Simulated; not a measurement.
# Gaps and decay in AlN/GaN stacks, part 4 of 5

Aim: gap, minibands and decay constants of AlN/GaN superlattices of several periods. The crystals are AlN zinc blende(111) and GaN zinc blende(111), on a common net of side 3.164 Å (+1.7 % and -1.7 % against typed lattice constants near PBE's). Layer spacings come from each crystal relaxed along the normal on that net, and the joins take bond lengths estimated from both crystals. The stacks are then relaxed. The first steps treat the bulk crystals alone.

PBE DFT, plane waves, PAW files (the session's first sound run).

So far, gap on path (eV): step 3 (the bulk crystal and its band edges, strain 0.0169, crystal AlN zinc blende(111)) 3.18; step 5 (the bulk crystal and its band edges, strain -0.0166, crystal GaN zinc …) 1.64; step 7 (band edges of the superlattice, atomic layers of each crystal 2×4, k-mesh …) 2.17.

### 9. Relaxation, stack AlN 8 / GaN 8, atomic layers of each crystal 8×8

This step: PBE DFT, plane waves, PAW files.

System of this step: AlN (8) / GaN (8). The cell holds 16 atoms: 8 N, 4 Al and 4 Ga. Cell: a = 3.164 Å, b = 3.164 Å, c = 20.770 Å, α = 85.6°, β = 94.4°, γ = 120.0°. Regions: 0: AlN, 8 atoms (4 N and 4 Al); 1: GaN, 8 atoms (4 N and 4 Ga). The structure's axis is c.

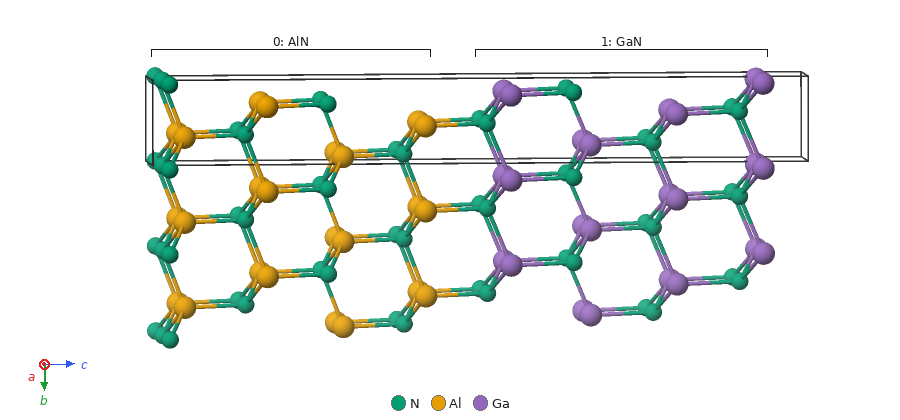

The cell of this step (nitrogen teal, aluminium orange, gallium purple). Bonds to atoms that aren't drawn are left out. 2×3×1 cells are drawn. Some periodic images of atoms are drawn too.

The stack is relaxed at a fixed cell, since the spacings at the joins were only estimated. The total length stays as laid.

The input, input.yaml:

```yaml
crystal:
  lattice:
    - [3.164, 0.0, 0.0]
    - [-1.582, 2.7401043776, 0.0]
    - [-1.582, 0.9133681259, 20.689943292]
  atoms:
    - { symbol: "N", position: [0.0, 0.0, 0.0] }
    - { symbol: Al, position: [0.3432942805, 0.6567057195, 0.0298828414] }
    - { symbol: "N", position: [0.3740637675, 0.6259362325, 0.1221913026] }
    - { symbol: Al, position: [0.717358048, 0.282641952, 0.152074144] }
    - { symbol: "N", position: [0.7481275351, 0.2518724649, 0.2443826052] }
    - { symbol: Al, position: [0.0914218155, -0.0914218155, 0.2742654466] }
    - { symbol: "N", position: [0.1221913026, -0.1221913026, 0.3665739078] }
    - { symbol: Al, position: [0.4654855831, 0.5345144169, 0.3964567492] }
    - { symbol: "N", position: [0.4966198885, 0.5033801115, 0.4898596656] }
    - { symbol: Ga, position: [0.8408958883, 0.1591041117, 0.5226876648] }
    - { symbol: "N", position: [0.872556121, 0.127443879, 0.617668363] }
    - { symbol: Ga, position: [0.2168321207, -0.2168321207, 0.6504963622] }
    - { symbol: "N", position: [0.2484923535, -0.2484923535, 0.7454770604] }
    - { symbol: Ga, position: [0.5927683532, 0.4072316468, 0.7783050596] }
    - { symbol: "N", position: [0.6244285859, 0.3755714141, 0.8732857578] }
    - { symbol: Ga, position: [0.9687045857, 0.0312954143, 0.906113757] }
kpoints:
  mp_grid: { grid: [12, 12, 2] }
scf:
  occupations: { method: fixed }
  max_iter: 120
hamiltonian:
  xc: pbe
output:
  eigenvalues: false
  forces: true
relax:
  f_tol: 0.02
  max_steps: 40
```

Started as:

```console
> dft run input.yaml --threads 4 --pin off --max-ram 10240MiB --backend cpu --events-out ev --progress --plain --runs-dir out
```

Numbers of over 12 decimals in the logs are rounded to 6 here.

What it wrote:

```text
Warning: crystal.symmetry: narrowed to the stabiliser of the k-point mesh — unitary ops 6 → 2; excluded 4 operations that carry a point of the 12×12×2 mesh (shift [0, 0, 0]) off the mesh (the run samples exactly the mesh kpoints.mp_grid names, as under crystal.symmetry.detect: false, and its converged state has the mesh's symmetry, not the crystal's; ε∞, the Born charges and the force constants of a linear response (`dielectric:` by the response, `phonons.method: dfpt`) are averaged over those of the crystal's operations that the state keeps within a tolerance, where `mesh_tensors`, `unaveraged_element` or `gamma_mean_max_change_ev_ang2` stands beside them; [rest of the remark cut]
[...]
Crystal: 16 atoms, lattice volume = 179.375 Å³
Basis set: ecut = 420 eV, 3459 PW (Γ), exchange–correlation on 48×48×288 points (8 copies of the dense FFT grid, shifted against one another)
Bands: 68, of which v1, the nominal top of the filled ones, is band 52 counted from 1 (51 counted from 0)
Symmetry: 2 space group operations
k-points: 86 of 288 (time reversal used)
[...]
SCF iter   1: F=—  HF=-20368.338935 eV  |F-HF|=—  |Δ(HF+E_count)|=         —  Δρ=1.16e-3  dr2=2.80e-2  ethr=1.77e-3  ⟨swp⟩=4.9  Hψ=19329  notcnv=0  defer=1174
[...]
SCF iter   6: F=-20368.334100 eV  HF=-20368.334099 eV  |F-HF|=2.44e-7  |Δ(HF+E_count)|=   1.97e-6  Δρ=2.37e-5  dr2=6.24e-7  ethr=7.50e-9  ⟨swp⟩=2.1  Hψ=19595  notcnv=0
SCF 1 converged in 6 iterations: F = -20368.334100 eV  dr2 = 6.24e-7
[...]
relax step   1: F+E_penalty+E_count = -20368.33409969 eV  Δ(F+E_penalty+E_count) = +0.000e0 eV  max|allowed force component| = 6.017e-1 eV/Å  Δτ_max = 0.0000 Å  (6 SCF iters, dr2 threshold 1.00e-5 eV, accepted)
[...]
SCF iter   4: F=-20368.348217 eV  HF=-20368.348226 eV  |F-HF|=9.02e-6  |Δ(HF+E_count)|=   9.77e-6  Δρ=8.07e-5  dr2=1.53e-5  ethr=2.18e-8  ⟨swp⟩=4.0  Hψ=18806  notcnv=0
SCF 2 converged in 4 iterations: F = -20368.348217 eV  dr2 = 1.53e-5
relax step   2: F+E_penalty+E_count = -20368.34821699 eV  Δ(F+E_penalty+E_count) = -1.412e-2 eV  max|allowed force component| = 2.853e-1 eV/Å  Δτ_max = 0.0137 Å  (4 SCF iters, dr2 threshold 2.26e-5 eV, accepted)
SCF iter   1: F=—  HF=-20368.353908 eV  |F-HF|=—  |Δ(HF+E_count)|=         —  Δρ=1.48e-3  dr2=4.56e-3  ethr=3.33e-5  ⟨swp⟩=3.2  Hψ=11478  notcnv=0  defer=688
[...]
SCF iter   5: F=-20368.352769 eV  HF=-20368.352771 eV  |F-HF|=2.00e-6  |Δ(HF+E_count)|=   1.17e-6  Δρ=3.15e-5  dr2=1.82e-6  ethr=4.89e-9  ⟨swp⟩=4.0  Hψ=18825  notcnv=0
SCF 3 converged in 5 iterations: F = -20368.352769 eV  dr2 = 1.82e-6
[...]
relax step   3: F+E_penalty+E_count = -20368.35276870 eV  Δ(F+E_penalty+E_count) = -4.552e-3 eV  max|allowed force component| = 1.853e-2 eV/Å  Δτ_max = 0.0122 Å  (5 SCF iters, dr2 threshold 5.09e-6 eV, accepted)
[...]
SCF iter   4: F=-20368.352770 eV  HF=-20368.352770 eV  |F-HF|=2.04e-8  |Δ(HF+E_count)|=   1.84e-8  Δρ=3.34e-6  dr2=2.18e-8  ethr=9.62e-11  ⟨swp⟩=4.0  Hψ=17465  notcnv=0
SCF 4 converged in 4 iterations: F = -20368.352770 eV  dr2 = 2.18e-8
relax step   4: F+E_penalty+E_count = -20368.35277008 eV  Δ(F+E_penalty+E_count) = -1.378e-6 eV  max|allowed force component| = 1.898e-2 eV/Å  Δτ_max = 0.0000 Å  (4 SCF iters, accepted)
SCF converged after 4 iterations
Free energy (F): -20368.352770 eV
[...]
Internal energy: -20368.352770 eV  (E = F + TS)
E sigma→0 (E₀):  -20368.352770 eV
Fermi energy:    8.427327 eV
[...]
--- Forces (eV/Å), atoms counted from 1 ---
  atom   1  N      0.00000060    -0.00000035     0.00886792
  atom   2  Al     0.00000039    -0.00000022     0.00265415
  atom   3  N     -0.00000016     0.00000009    -0.00069157
  atom   4  Al     0.00000074    -0.00000043    -0.00108503
  atom   5  N     -0.00000139     0.00000080    -0.00070387
  atom   6  Al     0.00000077    -0.00000045     0.00786312
  atom   7  N     -0.00000163     0.00000094     0.00473321
  atom   8  Al     0.00000094    -0.00000054    -0.01898329
  atom   9  N     -0.00000103     0.00000059     0.01222051
  atom  10  Ga    -0.00000078     0.00000045    -0.00026272
  atom  11  N     -0.00000003     0.00000002     0.00018065
  atom  12  Ga    -0.00000012     0.00000007     0.00034101
  atom  13  N      0.00000048    -0.00000028    -0.00122221
  atom  14  Ga    -0.00000112     0.00000064    -0.00992642
  atom  15  N      0.00000059    -0.00000034     0.00014480
  atom  16  Ga    -0.00000136     0.00000079    -0.00413293
  max |Σ_I F_I| component: 3.11e-6 eV/Å
--- Relaxed structure (4 steps of the walk, 4 accepted, 0 SCFs on fresh bases) ---
  F+E_penalty+E_count = -20368.35277008 eV   max|allowed force component| = 1.898e-2 eV/Å
  atoms:
    - { symbol: N, position: [0.000414878, -0.000414878, 0.00125028] }
    - { symbol: Al, position: [0.343484, 0.656516, 0.030456] }
    - { symbol: N, position: [0.374246, 0.625754, 0.122742] }
    - { symbol: Al, position: [0.717580, 0.282420, 0.152743] }
    - { symbol: N, position: [0.748326, 0.251674, 0.244977] }
    - { symbol: Al, position: [0.091659, -0.091659, 0.274978] }
    - { symbol: N, position: [0.122416, -0.122416, 0.367245] }
    - { symbol: Al, position: [0.465683, 0.534317, 0.397046] }
    - { symbol: N, position: [0.496252, 0.503748, 0.488752] }
    - { symbol: Ga, position: [0.840678, 0.159322, 0.522028] }
    - { symbol: N, position: [0.872352, 0.127648, 0.617054] }
    - { symbol: Ga, position: [0.216587, -0.216587, 0.649759] }
    - { symbol: N, position: [0.248291, -0.248291, 0.744873] }
    - { symbol: Ga, position: [0.592531, 0.407469, 0.777592] }
    - { symbol: N, position: [0.624215, 0.375785, 0.872647] }
    - { symbol: Ga, position: [0.968525, 0.031475, 0.905577] }
[...]
```

Elapsed: 53 s, on 4 threads of Intel Xeon Platinum 8488C (Sapphire Rapids), shared host; peak memory 1 GiB; 3.4 min of CPU time.

The steps of the relaxation:

```
step  energy less that of the first step (eV)  largest force component (eV/Å)
   1                                   0.0000                          0.6017
   2                                  -0.0141                          0.2853
   3                                  -0.0187                          0.0185
   4                                  -0.0187                          0.0190
```

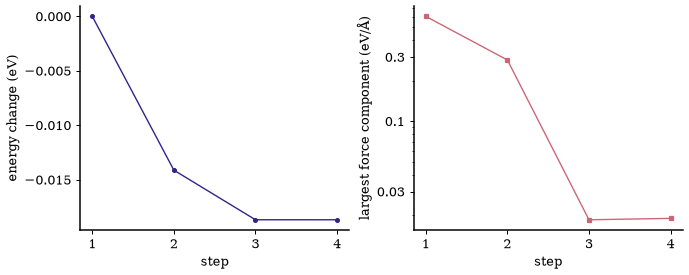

Energy and largest force along the relaxation.

The atoms that moved most (Å):

```
atom     dx     dy      dz  length
  N1  0.000  0.000   0.026   0.026
  N9  0.000  0.000  -0.023   0.023
Ga12  0.000  0.000  -0.015   0.015
Ga14  0.000  0.000  -0.015   0.015
 Al6  0.000  0.000   0.015   0.015
  N7  0.000  0.000   0.014   0.014
 Al4  0.000  0.000   0.014   0.014
Ga10  0.000  0.000  -0.014   0.014
```

Final coordinates:

```xyz
16
Lattice="3.1640 0.0000 0.0000 -1.5820 2.7401 0.0000 -1.5820 0.9134 20.6899" Properties=species:S:1:pos:R:3 pbc="T T T"
N     0.0000    0.0000    0.0259
Al    0.0000    1.8267    0.6301
N     0.0000    1.8267    2.5395
Al    1.5820    0.9134    3.1602
N     1.5820    0.9134    5.0686
Al    0.0000    0.0000    5.6893
N     0.0000    0.0000    7.5983
Al    0.0000    1.8267    8.2149
N     0.0000    1.8267   10.1123
Ga    1.5820    0.9134   10.8007
N     1.5820    0.9134   12.7668
Ga    0.0000    0.0000   13.4435
N     0.0000    0.0000   15.4114
Ga    0.0000    1.8267   16.0883
N     0.0000    1.8267   18.0550
Ga    1.5820    0.9134   18.7363
```

Numbers from this step:

```
free energy  : -20368.3528 eV
Fermi energy : 8.427 eV
```

The largest force component on a free atom ends at 0.019 eV/Å.

### 10. Band edges of the superlattice, atomic layers of each crystal 8×8, k-mesh 12×12×2

Another period, with its own band edges.

The input, input.yaml:

```yaml
crystal:
  lattice:
    - [3.164, 0.0, 0.0]
    - [-1.582, 2.7401043776, 0.0]
    - [-1.582, 0.9133681259, 20.689943292]
  atoms:
    - { symbol: "N", position: [0.0004148781, -0.0004148781, 0.0012502762] }
    - { symbol: Al, position: [0.3434836011, 0.6565163989, 0.0304563997] }
    - { symbol: "N", position: [0.3742463954, 0.6257536046, 0.122742272] }
    - { symbol: Al, position: [0.7175799195, 0.2824200805, 0.1527427311] }
    - { symbol: "N", position: [0.748325705, 0.251674295, 0.2449770872] }
    - { symbol: Al, position: [0.0916593797, -0.0916593797, 0.2749780149] }
    - { symbol: "N", position: [0.1224160355, -0.1224160355, 0.367244995] }
    - { symbol: Al, position: [0.4656830822, 0.5343169178, 0.3970461522] }
    - { symbol: "N", position: [0.4962524587, 0.5037475413, 0.4887521308] }
    - { symbol: Ga, position: [0.8406779068, 0.1593220932, 0.5220284694] }
    - { symbol: "N", position: [0.8723521334, 0.1276478666, 0.6170535649] }
    - { symbol: Ga, position: [0.2165871477, -0.2165871477, 0.6497586802] }
    - { symbol: "N", position: [0.2482912507, -0.2482912507, 0.7448734818] }
    - { symbol: Ga, position: [0.5925308862, 0.4074691138, 0.7775924581] }
    - { symbol: "N", position: [0.6242147109, 0.3757852891, 0.8726468965] }
    - { symbol: Ga, position: [0.9685247383, 0.0314752617, 0.9055770771] }
kpoints:
  mp_grid: { grid: [12, 12, 2] }
  band_path: { path: [VBM, CBM], npoints: 24 }
scf:
  occupations: { method: fixed }
  max_iter: 120
hamiltonian:
  xc: pbe
output:
  eigenvalues: true
  write_potential: true
  write_density: true
  volumetric_format: npy
```

What it wrote:

```text
Warning: the atoms were moved onto the symmetric positions of the space group found under crystal.symmetry.tolerance 1.0e-5 (fractional; no operation is sought that the atoms, as they stand in a round, miss by more than twice it, and no atom is moved by as much as it), and the run uses the moved positions. Before a round's move an operation carried an atom to 1.79e-5 Å from where it should land, the largest such dist [...]
[...]
Crystal: 16 atoms, lattice volume = 179.375 Å³
Basis set: ecut = 420 eV, 3459 PW (Γ)
Bands: 68, of which v1, the nominal top of the filled ones, is band 52 counted from 1 (51 counted from 0)
Symmetry: 2 space group operations
k-points: 86 of 288 (time reversal used)
[...]
SCF iter   1: F=—  HF=-20368.355251 eV  |F-HF|=—  |Δ(HF+E_count)|=         —  Δρ=1.08e-3  dr2=1.65e-2  ethr=1.77e-3  ⟨swp⟩=4.9  Hψ=19669  notcnv=0  defer=1154
[...]
SCF iter   7: F=-20368.352821 eV  HF=-20368.352821 eV  |F-HF|=7.01e-8  |Δ(HF+E_count)|=   3.15e-7  Δρ=7.39e-6  dr2=8.32e-8  ethr=9.62e-11  ⟨swp⟩=15.1  Hψ=31146  notcnv=0
SCF 1 converged in 7 iterations: F = -20368.352821 eV  dr2 = 8.32e-8
[...]
SCF converged after 7 iterations
Free energy (F): -20368.352821 eV
[...]
Internal energy: -20368.352821 eV  (E = F + TS)
E sigma→0 (E₀):  -20368.352821 eV
Fermi energy:    8.427351 eV
[...]
--- Band table (eV; the first three rows and the last of 86) ---
  k-point 0: bands = [... 48 lower, 8.1981, 8.1981, 8.4274, 8.4274, 10.5804, 11.6863, 11.9742, 12.9125, ... 12 higher]
  k-point 1: bands = [... 48 lower, 8.1986, 8.1986, 8.4268, 8.4268, 10.7144, 11.3618, 12.4701, 12.5038, ... 12 higher]
  k-point 2: bands = [... 48 lower, 7.9917, 8.0694, 8.1160, 8.3585, 11.0912, 12.0116, 12.3263, 13.2270, ... 12 higher]
  k-point 85: bands = [... 48 lower, 7.0621, 7.1825, 7.2136, 7.3979, 11.3110, 11.8093, 12.8653, 12.9690, ... 12 higher]
```

Run time: 66 s. Hardware: 4 threads; peak memory 1 GiB.

Numbers from this step:

| Property | Result |
| --- | --- |
| gap on the k-mesh | 2.153 eV |
| gap on path | 2.153 eV, by band count; negative where bands overlap |
| edge places on path | 0, 0.001384 1/A along the path |

The electronic bands at the labelled points (eV, zero at the Fermi level (highest filled level under fixed occupations); v1 is the highest filled band, c1 the lowest empty one):

```
point     v4     v3    v2    v1    c1    c2    c3    c4
  VBM  -0.23  -0.23  0.00  0.00  2.15  3.26  3.55  4.49
  CBM  -0.23  -0.23  0.00  0.00  2.15  3.26  3.55  4.49
```

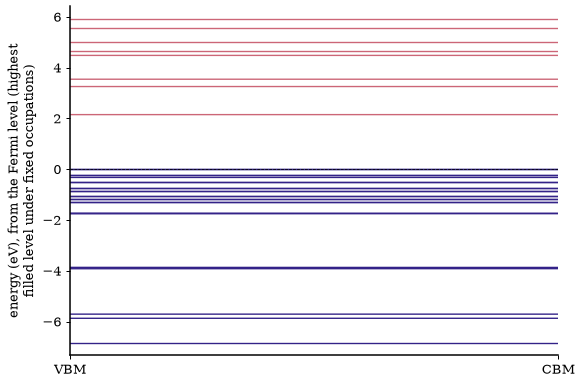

Electronic bands along the path; lines of filled and empty bands in two colours.

The searched edges give 2.15 eV, as on the mesh.

### 11. Minibands and complex bands along the stacking, atomic layers of each crystal 8×8, k-mesh 12×12×2

This step: PBE DFT, plane waves, PAW files; complex bands by layer matching along the plane's normal.

The whole cell is now the period, so open channels are minibands and Im kz is the decay through the stack.

Changes to input.yaml since step 10:

```diff
@@ -24,3 +24,2 @@
   mp_grid: { grid: [12, 12, 2] }
-  band_path: { path: [VBM, CBM], npoints: 24 }
 scf:
@@ -32,4 +31,6 @@
   eigenvalues: true
-  write_potential: true
-  write_density: true
-  volumetric_format: npy
+  transmission:
+    leads: [[0, 0]]
+    kpoints: [[0.0, 0.0], [0.5, 0.0]]
+    e_range: [-1.5, 3.65]
+    de: 0.07
```

What it wrote:

```text
[...]
Crystal: 16 atoms, lattice volume = 179.375 Å³
Basis set: ecut = 420 eV, 3459 PW (Γ)
Bands: 68, of which v1, the nominal top of the filled ones, is band 52 counted from 1 (51 counted from 0)
Symmetry: 2 space group operations
k-points: 86 of 288 (time reversal used)
[...]
SCF iter   1: F=—  HF=-20368.355251 eV  |F-HF|=—  |Δ(HF+E_count)|=         —  Δρ=1.08e-3  dr2=1.65e-2  ethr=1.77e-3  ⟨swp⟩=4.9  Hψ=19669  notcnv=0  defer=1154
[...]
SCF iter   7: F=-20368.352821 eV  HF=-20368.352821 eV  |F-HF|=7.01e-8  |Δ(HF+E_count)|=   3.15e-7  Δρ=7.39e-6  dr2=8.32e-8  ethr=9.62e-11  ⟨swp⟩=15.1  Hψ=31146  notcnv=0
SCF 1 converged in 7 iterations: F = -20368.352821 eV  dr2 = 8.32e-8
[...]
transmission: 26 of 52 steps passed
transmission: 52 of 52 steps passed
SCF converged after 7 iterations
Free energy (F): -20368.352821 eV
[...]
Internal energy: -20368.352821 eV  (E = F + TS)
E sigma→0 (E₀):  -20368.352821 eV
Fermi energy:    8.427351 eV
[...]
--- Band table (eV; the first three rows and the last of 86) ---
  k-point 0: bands = [... 48 lower, 8.1981, 8.1981, 8.4274, 8.4274, 10.5804, 11.6863, 11.9742, 12.9125, ... 12 higher]
  k-point 1: bands = [... 48 lower, 8.1986, 8.1986, 8.4268, 8.4268, 10.7144, 11.3618, 12.4701, 12.5038, ... 12 higher]
  k-point 2: bands = [... 48 lower, 7.9917, 8.0694, 8.1160, 8.3585, 11.0912, 12.0116, 12.3263, 13.2270, ... 12 higher]
  k-point 85: bands = [... 48 lower, 7.0621, 7.1825, 7.2136, 7.3979, 11.3110, 11.8093, 12.8653, 12.9690, ... 12 higher]
--- Transmission ---
  basis      : 73 plane waves across, 26 finite elements along
  points     : 2, as listed
[...]
crystal 0  : N8Al4Ga4, at the sites [0, 0], period 20.6899 Å: whole cells are its period
[...]
channels       : 0.000000e0 a spin
[...]
slowest decay  : 0.1842 /Å at (0.0000, 0.0000)
```

The job ended after 33 s (4 threads; peak memory 1 GiB; 2.1 min of CPU time).

This step gave:

| Property | Result |
| --- | --- |
| decay constant at the filling level, zone centre | 0.1842 Å⁻¹ |
| decay constant at the filling level, slowest listed point | 0.1842 Å⁻¹ |

Lower lead, k parallel (0, 0); values up to 0.871 1/Å, a degenerate pair printed once or twice; energies at which all values exceed this have no row. Im kz of the slowest decaying states against energy, zero at the highest filled level on the SCF mesh:

```
energy (eV)  decay 1 (Å⁻¹)  decay 2 (Å⁻¹)  decay 3 (Å⁻¹)
    -1.5000          0.570          0.570              -
    -1.2200          0.260          0.260              -
    -1.0100         0.0175          0.178          0.178
    -0.7300         0.0465          0.104              -
    -0.5200          0.196          0.196              -
    -0.2400         0.0660          0.213          0.213
    -0.0300          0.117          0.328          0.328
     0.2500          0.153          0.537              -
     0.5300          0.173          0.637              -
     0.7400          0.181          0.688              -
     1.0200          0.185          0.738              -
     1.2300          0.182          0.768              -
     1.5100          0.169          0.799              -
     1.7200          0.150          0.818              -
     2.0000          0.101          0.837              -
     2.2800          0.853              -              -
     2.4900          0.077          0.862              -
     2.7700         0.0665          0.871              -
     2.9800              -              -              -
     3.2600        0.00481              -              -
     3.4700         0.0295              -              -
```

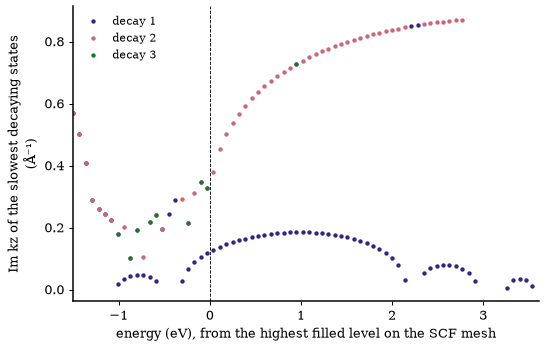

Im kz of the slowest decaying states against energy.

Lower lead, k parallel (0.5, 0); values up to 0.871 1/Å, a degenerate pair printed once or twice; energies at which all values exceed this have no row. The Im kz of the slowest decaying states by energy, zero at the highest filled level on the SCF mesh:

```
energy (eV)  decay 1 (Å⁻¹)  decay 2 (Å⁻¹)  decay 3 (Å⁻¹)  decay 4 (Å⁻¹)
     -1.500          0.304              -              -              -
     -1.010          0.053         0.0909          0.339              -
     -0.520          0.229          0.358          0.389              -
     -0.030          0.293          0.365          0.502              -
      0.530          0.338          0.361          0.582              -
      1.020          0.346          0.361          0.629              -
      1.510          0.318          0.374          0.661              -
      2.000          0.272          0.378          0.684              -
      2.490          0.192          0.373          0.698          0.863
      2.980         0.0780          0.359          0.706          0.802
      3.470          0.336          0.709          0.741              -
```

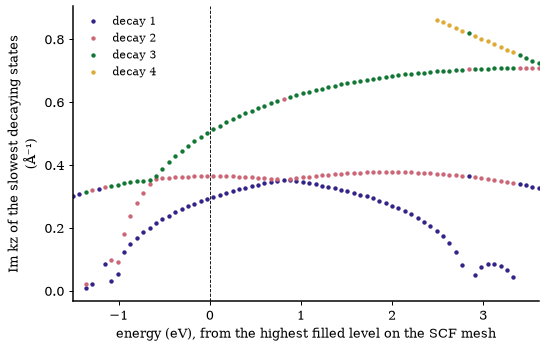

Im kz of the slowest decaying states, plotted against energy.

At the listed wavevectors the last open channel is at -0.38 eV and the next at +2.21 eV on the grid, wider than the gap, since narrow bands can fall between grid energies. At +1.09 eV, the grid energy nearest the filling level (the middle of the gap on the SCF mesh), the slowest state at the listed wavevectors decays with κ = 0.184 Å⁻¹, its amplitude falling by e over 5.4 Å.

(Continued in part 5 of 5.)

[Logs are printed without paths, hosts, clocks, repeated set-up lines and the standing remarks that a program may print on its own settings, such as how far it seeks lower states.]

[Hosts, paths, dates, database ids (printed as entryN), source tags and the programs' standing remarks are cut or masked in the printed files.]
